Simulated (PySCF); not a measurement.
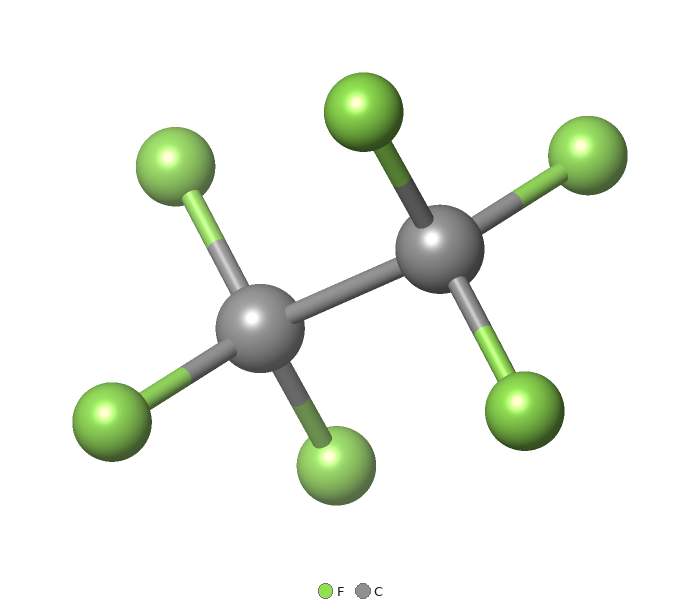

Source: calculation with PySCF.

Q: Give the formula.

A: C2F6, 8 atoms: 2 carbon and 6 fluorine.

Q: Count the bonded pairs by element.

A: 6 C–F, 1 C–C.

Q: Which point group does it belong to?

A: D3d.

Time and hardware: the PBE0-D3(BJ)/def2-SVP geometry optimisation behind this (8 atoms in its input) took 22 s (wall time) on one thread (processor not recorded).
